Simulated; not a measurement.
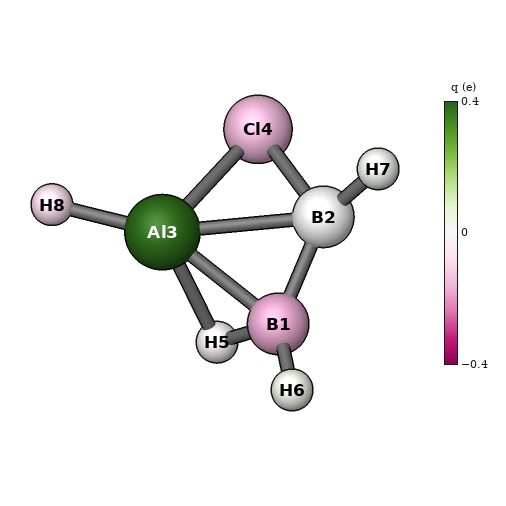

Atoms are coloured by their Mulliken charges. The computed structure is the end point of a PBE-D4/def2-SVP optimisation. No frequency run is at hand to confirm it as a minimum. Method: RKS PBE-D4/def2-SVP.

List the Mulliken charges.

```
atom  value (e)
  B1      −0.17
  B2       0.00
 Al3       0.38
 Cl4      −0.15
  H5      −0.02
  H6       0.02
  H7       0.02
  H8      −0.08
```

Mulliken values depend strongly on the basis set and can even reverse the polarity of a bond.

Run time: a run of the calculation behind this (8 atoms in its input) needed 24 s of wall time on 2 threads of Intel Xeon 6975P-C. The host was shared, and the program was a development build.
